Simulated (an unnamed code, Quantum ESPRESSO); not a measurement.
# Pb(100), 5 layers, one monolayer of Si on bridge sites: vacuum level and surface dipole, part 2 of 6

Aim: the work function of each face of Pb(100), 5 layers, one monolayer of Si on bridge sites, and how it moves with functional, pseudopotentials and boundary condition.

Quantum ESPRESSO 7.5; plane-wave DFT, PBE, GBRV ultrasoft pseudopotentials; geometry and cross-check by the unnamed code with PAW datasets.

So far. Step 2 (Geometry from the unnamed code): The relaxation lowers the energy by 61 meV an atom. Held were the atoms numbered 1, 2 and 3; the forces quoted are those on the free ones.

### Step 3. SCF with pw.x

The two faces differ, so the slab has a dipole. tefield with eamp = 0 and dipfield cancel the false field of the periodic images; the ramp (emaxpos, eopreg) must lie in the vacuum. pw.x drops all symmetry for this, which costs k-points.

Level of this step: plane-wave DFT, PBE, GBRV ultrasoft pseudopotentials (Quantum ESPRESSO 7.5).

Contents of scf.in:

```
&control
  prefix = 'scf'
  outdir = './out'
  pseudo_dir = './pseudo'
  calculation = 'scf'
  tprnfor = .true.
  tefield = .true.
  dipfield = .true.
/
&system
  ibrav = 0
  nat = 6
  ntyp = 2
  ecutwfc = 40
  ecutrho = 200
  occupations = 'smearing'
  smearing = 'mv'
  degauss = 0.02
  edir = 3
  emaxpos = 0.97
  eopreg = 0.04
  eamp = 0.0
/
&electrons
  conv_thr = 1e-07
  mixing_beta = 0.4
  electron_maxstep = 120
  mixing_mode = 'local-TF'
/
ATOMIC_SPECIES
  Pb  207.2000  pb_pbe_v1.uspp.F.UPF
  Si  28.0850  si_pbe_v1.uspp.F.UPF
CELL_PARAMETERS angstrom
  3.50017856690000 0.00000000000000 0.00000000000000
  0.00000000000000 3.50017856690000 0.00000000000000
  0.00000000000000 0.00000000000000 28.90000000000000
ATOMIC_POSITIONS crystal
  Pb  0.000000000000 0.000000000000 0.287197231800
  Pb  0.500000000000 0.500000000000 0.372837370200
  Pb  0.000000000000 0.000000000000 0.458477508700
  Pb  0.500000000000 0.500000000000 0.548937776038
  Pb  0.000000000000 0.000000000000 0.637034345354
  Si  0.500000000000 0.000000000000 0.715338425433
K_POINTS automatic
  8 8 1 0 0 0
```

The run is started by

```console
$ OMP_NUM_THREADS=1 mpirun -n 4 pw.x -nk 4 -in scf.in > scf.out
```

Log:

```text
Program PWSCF v.7.5 starts
[citation notice left out]

     Parallel version (MPI & OpenMP), running on       4 processor cores
     Number of MPI processes:                 4
     Threads/MPI process:                     1

     MPI processes distributed on     1 nodes
[...]
Current dimensions of program PWSCF are:
     Max number of different atomic species (ntypx) = 10
     Max number of k-points (npk) =  40000
     Max angular momentum in pseudopotentials (lmaxx) =  4
     Presently no symmetry can be used with electric field

     K-points division:     npool     =       4
     Subspace diagonalization in iterative solution of the eigenvalue problem:
     a serial algorithm will be used

     G-vector sticks info
     --------------------
     sticks:   dense  smooth     PW     G-vecs:    dense   smooth      PW
     Sum         697     553    177               113973    81627   13977

     Using Slab Decomposition

     bravais-lattice index     =            0
     lattice parameter (alat)  =       6.6144  a.u.
     unit-cell volume          =    2389.3229 (a.u.)^3
     number of atoms/cell      =            6
     number of atomic types    =            2
     number of electrons       =        74.00
     number of Kohn-Sham states=           44
     kinetic-energy cutoff     =      40.0000  Ry
     charge density cutoff     =     200.0000  Ry
     scf convergence threshold =      1.0E-07
     mixing beta               =       0.4000
     number of iterations used =            8  local-TF  mixing
     Exchange-correlation= SLA  PW   PBE  PBE
                           (   1   4   3   4   0   0   0)

     celldm(1)=   6.614379  celldm(2)=   0.000000  celldm(3)=   0.000000
     celldm(4)=   0.000000  celldm(5)=   0.000000  celldm(6)=   0.000000

     crystal axes: (cart. coord. in units of alat)
               a(1) = (   1.000000   0.000000   0.000000 )
               a(2) = (   0.000000   1.000000   0.000000 )
               a(3) = (   0.000000   0.000000   8.256722 )

     reciprocal axes: (cart. coord. in units 2 pi/alat)
               b(1) = (  1.000000  0.000000  0.000000 )
               b(2) = (  0.000000  1.000000  0.000000 )
               b(3) = (  0.000000  0.000000  0.121113 )

     PseudoPot. # 1 for Pb read from file:
     ./pseudo/pb_pbe_v1.uspp.F.UPF
     Pseudo is Ultrasoft + core correction, Zval = 14.0
     Generated by new atomic code, or converted to UPF format
     Using radial grid of  899 points,  6 beta functions with:
                l(1) =   0
                l(2) =   0
                l(3) =   1
                l(4) =   1
                l(5) =   2
                l(6) =   2
     Q(r) pseudized with  6 coefficients,  rinner =    1.000   1.000   1.000
                                                       1.000   1.000

     PseudoPot. # 2 for Si read from file:
     ./pseudo/si_pbe_v1.uspp.F.UPF
     Pseudo is Ultrasoft + core correction, Zval =  4.0
     Generated by new atomic code, or converted to UPF format
     Using radial grid of  899 points,  6 beta functions with:
                l(1) =   0
                l(2) =   0
                l(3) =   1
                l(4) =   1
                l(5) =   2
                l(6) =   2
     Q(r) pseudized with  8 coefficients,  rinner =    0.900   0.900   0.900
                                                       0.900   0.900

     atomic species   valence    mass     pseudopotential
     Pb               14.00   207.20000     Pb( 1.00)
     Si                4.00    28.08500     Si( 1.00)

     No symmetry found

   Cartesian axes

     site n.     atom                  positions (alat units)
         1        Pb     tau(   1) = (   0.0000000   0.0000000   2.3713076  )
         2        Pb     tau(   2) = (   0.5000000   0.5000000   3.0784144  )
         3        Pb     tau(   3) = (   0.0000000   0.0000000   3.7855212  )
         4        Pb     tau(   4) = (   0.5000000   0.5000000   4.5324264  )
         5        Pb     tau(   5) = (   0.0000000   0.0000000   5.2598152  )
         6        Si     tau(   6) = (   0.5000000   0.0000000   5.9063502  )

     number of k points=    34  Marzari-Vanderbilt smearing, width (Ry)=  0.0200
                       cart. coord. in units 2pi/alat
        k(    1) = (   0.0000000   0.0000000   0.0000000), wk =   0.0312500
        k(    2) = (   0.0000000   0.1250000   0.0000000), wk =   0.0625000
        k(    3) = (   0.0000000   0.2500000   0.0000000), wk =   0.0625000
        k(    4) = (   0.0000000   0.3750000   0.0000000), wk =   0.0625000
        k(    5) = (   0.0000000  -0.5000000   0.0000000), wk =   0.0312500
        k(    6) = (   0.1250000   0.0000000   0.0000000), wk =   0.0625000
        k(    7) = (   0.1250000   0.1250000   0.0000000), wk =   0.0625000
        k(    8) = (   0.1250000   0.2500000   0.0000000), wk =   0.0625000
        k(    9) = (   0.1250000   0.3750000   0.0000000), wk =   0.0625000
        k(   10) = (   0.1250000  -0.5000000   0.0000000), wk =   0.0625000
[...]
k(   34) = (  -0.5000000  -0.5000000   0.0000000), wk =   0.0312500

     Dense  grid:   113973 G-vectors     FFT dimensions: (  30,  30, 250)

     Smooth grid:    81627 G-vectors     FFT dimensions: (  27,  27, 225)

     Check: negative core charge=   -0.000006

     Initial potential from superposition of free atoms

     starting charge      73.9876, renormalised to      74.0000

     negative rho (up, down):  8.057E-02 0.000E+00

     Adding external electric field

     Computed dipole along edir(3) :
        Dipole               -0.0000 Ry au,         -0.0000 Debye
        Dipole field         -0.0000 Ry au,

        Potential amp.        0.0000 Ry
        Total length         52.4286 bohr

     Starting wfcs are   49 randomized atomic wfcs

     Self-consistent Calculation

     iteration #  1     ecut=    40.00 Ry     beta= 0.40
     Davidson diagonalization with overlap
     ethr =  1.00E-02,  avg # of iterations =  2.0

     negative rho (up, down):  7.982E-02 0.000E+00

     Adding external electric field

     Computed dipole along edir(3) :
        Dipole               -0.0102 Ry au,         -0.0260 Debye
        Dipole field         -0.0001 Ry au,

        Potential amp.        0.0057 Ry
        Total length         52.4286 bohr

[...]
negative rho (up, down):  8.281E-02 0.000E+00

[...]
Dipole               -0.1515 Ry au,         -0.3851 Debye
[...]
total energy              =    -830.20927327 Ry
     estimated scf accuracy    <       0.00019164 Ry

     iteration # 15     ecut=    40.00 Ry     beta= 0.40
[...]
negative rho (up, down):  8.285E-02 0.000E+00

[...]
Dipole               -0.1519 Ry au,         -0.3862 Debye
[...]
total energy              =    -830.20928101 Ry
     estimated scf accuracy    <       0.00002964 Ry

     iteration # 16     ecut=    40.00 Ry     beta= 0.40
[...]
negative rho (up, down):  8.312E-02 0.000E+00

[...]
Dipole               -0.1503 Ry au,         -0.3819 Debye
[...]
total energy              =    -830.20929531 Ry
     estimated scf accuracy    <       0.00001654 Ry

     iteration # 17     ecut=    40.00 Ry     beta= 0.40
[...]
negative rho (up, down):  8.312E-02 0.000E+00

[...]
Dipole               -0.1501 Ry au,         -0.3814 Debye
[...]
total energy              =    -830.20929604 Ry
     estimated scf accuracy    <       0.00000152 Ry

     iteration # 18     ecut=    40.00 Ry     beta= 0.40
[...]
negative rho (up, down):  8.312E-02 0.000E+00

[...]
Dipole               -0.1500 Ry au,         -0.3813 Debye
[...]
total energy              =    -830.20929677 Ry
     estimated scf accuracy    <       0.00000031 Ry

     iteration # 19     ecut=    40.00 Ry     beta= 0.40
[...]
negative rho (up, down):  8.314E-02 0.000E+00

[...]
Dipole               -0.1500 Ry au,         -0.3813 Debye
[...]
total energy              =    -830.20929684 Ry
     estimated scf accuracy    <       0.00000020 Ry

     iteration # 20     ecut=    40.00 Ry     beta= 0.40
[...]
negative rho (up, down):  8.314E-02 0.000E+00

[...]
Dipole               -0.1500 Ry au,         -0.3814 Debye
[...]
total energy              =    -830.20929680 Ry
     estimated scf accuracy    <       0.00000015 Ry

     iteration # 21     ecut=    40.00 Ry     beta= 0.40
[...]
negative rho (up, down):  8.312E-02 0.000E+00

[...]
Dipole               -0.1501 Ry au,         -0.3816 Debye
[...]
End of self-consistent calculation

          k = 0.0000 0.0000 0.0000 ( 10253 PWs)   bands (ev):

   -14.2566 -14.2139 -14.1610 -14.1484 -14.1040 -14.0979 -14.0694 -14.0660
   -14.0529 -14.0046 -14.0041 -13.9734 -13.9618 -13.9523 -13.9300 -13.9264
   -13.9256 -13.8816 -13.8298 -13.8219 -13.8206 -13.7710 -13.6673 -13.6669
   -13.6526  -8.4624  -7.9746  -7.1666  -6.1513  -4.7811  -3.3778   0.3202
     1.6422   3.3419   4.9297   5.2158   5.2298   5.4854   5.5415   6.3049
     6.4072   6.4128   7.1000   7.3124

          k = 0.0000 0.1250 0.0000 ( 10245 PWs)   bands (ev):

   -14.2312 -14.1905 -14.1408 -14.1292 -14.0927 -14.0803 -14.0698 -14.0626
   -14.0480 -14.0127 -14.0073 -13.9717 -13.9662 -13.9488 -13.9364 -13.9237
   -13.9206 -13.8878 -13.8440 -13.8412 -13.8177 -13.7642 -13.6832 -13.6678
   -13.6616  -8.2649  -7.7878  -6.9921  -5.9970  -4.6708  -3.2604   0.5097
     1.6604   2.9801   3.8102   4.3000   4.4899   5.0659   5.3620   5.7021
     6.0486   6.4064   6.5983   6.9531

          k = 0.0000 0.2500 0.0000 ( 10259 PWs)   bands (ev):

   -14.1876 -14.1517 -14.1121 -14.0958 -14.0712 -14.0670 -14.0512 -14.0505
   -14.0417 -14.0327 -13.9970 -13.9802 -13.9735 -13.9561 -13.9330 -13.9110
   -13.9047 -13.8920 -13.8622 -13.8518 -13.8209 -13.7382 -13.7186 -13.6871
   -13.6651  -7.6776  -7.2439  -6.4945  -5.5781  -4.4463  -2.9633   0.7645
     1.0393   1.6549   1.8918   2.7888   3.1734   4.1908   4.8008   5.4089
     5.4530   6.3393   6.5547   7.2688

          k = 0.0000 0.3750 0.0000 ( 10176 PWs)   bands (ev):

   -14.1576 -14.1286 -14.1089 -14.0925 -14.0892 -14.0675 -14.0587 -14.0522
   -14.0518 -14.0119 -14.0066 -13.9957 -13.9577 -13.9367 -13.9264 -13.9143
   -13.8689 -13.8540 -13.8529 -13.8311 -13.8273 -13.7534 -13.7096 -13.6841
   -13.6648  -6.7457  -6.4390  -5.7991  -5.1214  -4.5828  -2.6712  -0.3245
    -0.0754   0.4031   0.9604   1.9572   2.4669   3.2285   3.8709   5.2522
     5.7845   6.4689   7.0627   7.3305

          k = 0.0000-0.5000 0.0000 ( 10186 PWs)   bands (ev):

   -14.1460 -14.1219 -14.1109 -14.1031 -14.0749 -14.0716 -14.0679 -14.0615
   -14.0597 -14.0422 -14.0211 -13.9878 -13.9408 -13.9340 -13.9329 -13.8809
   -13.8543 -13.8371 -13.8366 -13.8320 -13.8188 -13.7623 -13.7187 -13.6648
   -13.6575  -6.0136  -5.5323  -5.4923  -5.2799  -5.0896  -2.5784  -0.8448
    -0.4788  -0.1712   0.7509   1.0006   2.2787   3.0997   4.3634   4.6964
     5.9548   6.4775   6.5803   8.4701

          k = 0.1250 0.0000 0.0000 ( 10245 PWs)   bands (ev):

   -14.2295 -14.1896 -14.1408 -14.1296 -14.0923 -14.0820 -14.0720 -14.0591
   -14.0481 -14.0124 -14.0084 -13.9711 -13.9673 -13.9473 -13.9400 -13.9316
   -13.9227 -13.8861 -13.8453 -13.8410 -13.8168 -13.7523 -13.6874 -13.6679
   -13.6613  -8.2641  -7.7797  -6.9789  -5.9818  -4.6658  -3.2926   0.5077
     1.6621   2.8224   3.5498   4.1616   4.6187   5.3138   5.4229   5.7444
     6.1468   6.4247   6.5944   6.9533

[...]
the Fermi energy is     3.0168 ev

!    total energy              =    -830.20929681 Ry
     estimated scf accuracy    <       0.00000004 Ry
     smearing contrib. (-TS)   =      -0.00101503 Ry
     internal energy E=F+TS    =    -830.20828179 Ry

     The total energy is F=E-TS. E is the sum of the following terms:
     one-electron contribution =   -4266.56498120 Ry
     hartree contribution      =    2167.27430417 Ry
     xc contribution           =    -320.91021302 Ry
     ewald contribution        =    1589.99248974 Ry
     electric field correction =       0.00011853 Ry

     convergence has been achieved in  21 iterations

     negative rho (up, down):  8.312E-02 0.000E+00

     Forces acting on atoms (cartesian axes, Ry/au):

     atom    1 type  1   force =     0.00000435    0.00000420    0.00481169
     atom    2 type  1   force =    -0.00000344    0.00000628   -0.01336281
     atom    3 type  1   force =    -0.00000042   -0.00000419    0.00868753
     atom    4 type  1   force =    -0.00000170   -0.00000828    0.00119241
     atom    5 type  1   force =    -0.00000139    0.00000076   -0.00031654
     atom    6 type  2   force =     0.00000260    0.00000124   -0.00101227

     Total force =     0.016725     Total SCF correction =     0.001133

[...]
=------------------------------------------------------------------------------=
   JOB DONE.
=------------------------------------------------------------------------------=
[key lines of the parts left out:]
Dipole field         -0.0008 Ry au,
```

Numbers from this step:

```
free energy             : -11295.5729 eV
Fermi energy            : 3.017 eV
dipole along the normal : -0.07945 e·Å
```

The run needed 21 iterations to bring the estimated error under 1e-07 Ry; the largest force on any atom, held or free, is 0.34 eV/Å.

### Step 4. Electrostatic potential

plot_num = 11 writes the bare and Hartree potential. It leaves out exchange and correlation, which fade slowly, so it flattens close to the surface.

Contents of pot.in:

```
&inputpp
  prefix = 'scf'
  outdir = './out'
  filplot = 'pot.dat'
  plot_num = 11
/
```

The run is started by

```console
$ OMP_NUM_THREADS=1 mpirun -n 4 pp.x -in pot.in > pot.out
```

Log:

```text
[banner, memory and clock lines left out]
Program POST-PROC v.7.5 starts

          URL

     ./out/scf.save/

     IMPORTANT: XC functional enforced from input :
     Exchange-correlation= PBE
                           (   1   4   3   4   0   0   0)
     Any further DFT definition will be discarded
     Please, verify this is what you really want

     Check: negative core charge=   -0.000006

     negative rho (up, down):  8.312E-02 0.000E+00

     Adding external electric field

     Computed dipole along edir(3) :
        Dipole               -0.1501 Ry au,         -0.3816 Debye
        Dipole field         -0.0008 Ry au,

        Potential amp.        0.0828 Ry
        Total length         52.4286 bohr

     Calling punch_plot, plot_num =  11

     Adding external electric field

     Computed dipole along edir(3) :
        Dipole               -0.1501 Ry au,         -0.3816 Debye
        Dipole field         -0.0008 Ry au,

        Potential amp.        0.0828 Ry
        Total length         52.4286 bohr

     Writing data to file  pot.dat
     Message from routine chdens:
     namelist plot not found or invalid, exiting
```

This step gave:

* work function of the upper face: 4.855 eV
* slope of the potential above: 1.14e-4 eV/Å
* upper vacuum line continued to the top atoms, over the Fermi level: 4.855 eV
* work function of the lower face: 3.682 eV
* slope of the potential below: -3.41e-4 eV/Å
* lower vacuum line continued to the bottom atoms, over the Fermi level: 3.680 eV

The potential energy, planar mean oscillates, so the rows of the table below give means over windows of 2.54 Å about each position, cut where the curve ends. Its maxima inside the range that stand out by 2 % of the span (Å: eV): 9.6: -0.0985, 12.0: -0.131, 14.6: 0.515, 17.1: 0.425, 19.7: 0.539, 27.9: 4.86. Its minima: 8.3: -13.5, 10.8: -13.6, 13.3: -13.6, 15.8: -13.7, 18.4: -13.4, 20.7: -7.07.

Electrostatic potential energy of an electron, with the sawtooth; zero at the Fermi level. The potential energy, planar mean by z; means over each step:

```csv
z (Å),"potential energy, planar mean (eV)"
1.27,3.70
3.81,3.68
6.35,2.32
8.89,-6.51
11.43,-6.66
13.97,-6.12
16.51,-6.29
19.05,-6.07
21.59,0.0104
24.13,4.84
26.67,4.86
```

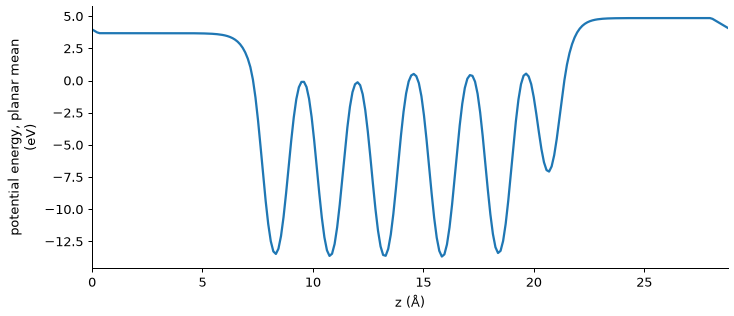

Potential energy, planar mean, plotted against z.

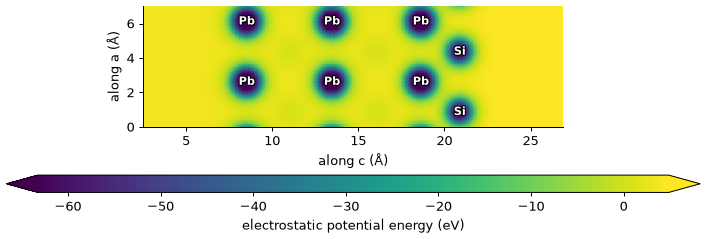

Electrostatic potential energy in the ca plane at fractional y = 0.000, with atoms of Pb and Si within 0.2 Å of it. With pseudopotentials it is smooth inside the atoms' cores, unlike the true potential. The map starts off the cell's origin, so that atoms lie inside it. The far vacuum is left out of the map.

The vacuum is flat to 0.3 meV/Å, so its level is well defined. Inside the slab the curve depends on the local part of the pseudopotentials; only the vacuum level has a meaning of its own.

### Step 5. Planar and running averages

A running mean over one period damps the atomic wiggles and leaves the mean of this pseudopotential's potential.

Contents of avg.in:

```
1
pot.dat
1.0
467
3
4.6770721584
```

The run is started by

```console
$ OMP_NUM_THREADS=1 average.x < avg.in > avg.out
```

Log:

```text
[banner, memory and clock lines left out]
Program AVERAGE v.7.5 starts

          URL

     Reading header from file  pot.dat
     Reading data from file  pot.dat
     Output written to file avg.dat

[...]
```

Numbers from this step:

```
average.x's running mean inside the slab, on the run's own zero                  : -3.633 eV
mean potential by an exact Fourier window inside the slab, on the run's own zero : -3.633 eV
```

The potential energy (planar mean) oscillates, so the rows of the table below give means over windows of 2.54 Å about each position, cut where the curve ends. Its maxima inside the range that stand out by 2 % of the span (Å: eV): 9.5: -0.0571, 12.0: -0.131, 14.5: 0.515, 17.1: 0.440, 19.6: 0.533, 27.9: 4.86. Its minima: 8.3: -13.5, 10.8: -13.6, 13.2: -13.7, 15.8: -13.7, 18.4: -13.4, 20.7: -7.09.

Electrostatic potential energy of an electron, with the sawtooth; zero at the Fermi level; window 2.4750 Å. Table of potential energy by z; means over each step:

```csv
z (Å),planar mean (eV),running mean (eV)
1.27,3.70,3.77
3.81,3.68,3.67
6.35,2.32,1.14
8.89,-6.51,-6.36
11.43,-6.67,-6.65
13.97,-6.11,-6.18
16.51,-6.28,-6.26
19.05,-6.08,-5.49
21.59,0.00515,0.529
24.13,4.84,4.80
26.67,4.86,4.82
```

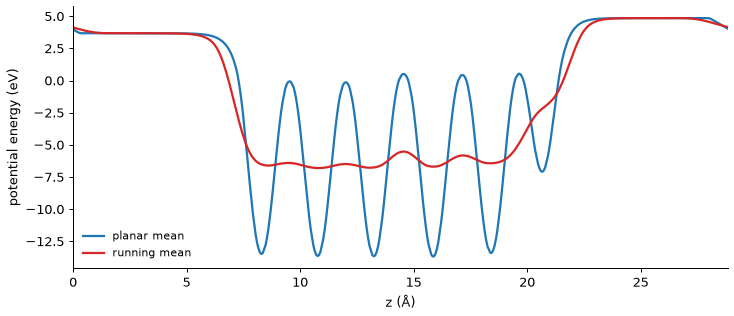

Potential energy, plotted against z.

Where the running mean is not flat inside, average.x's window, rounded to the grid, doesn't match the spacings there.

(Part 2 of 6 ends here.)

[Logs are printed without paths, hosts, clocks, repeated set-up lines and the standing remarks that a program may print on its own settings, such as how far it seeks lower states.]

[Hosts, paths, dates, database ids (printed as entryN), source tags and the programs' standing remarks are cut or masked in the printed files.]

[Maps of the electrostatic potential energy from the unnamed code leave out the sawtooth potential of an applied field or a dipole correction, so their vacuum need not be flat; planar profiles and work functions include it.]
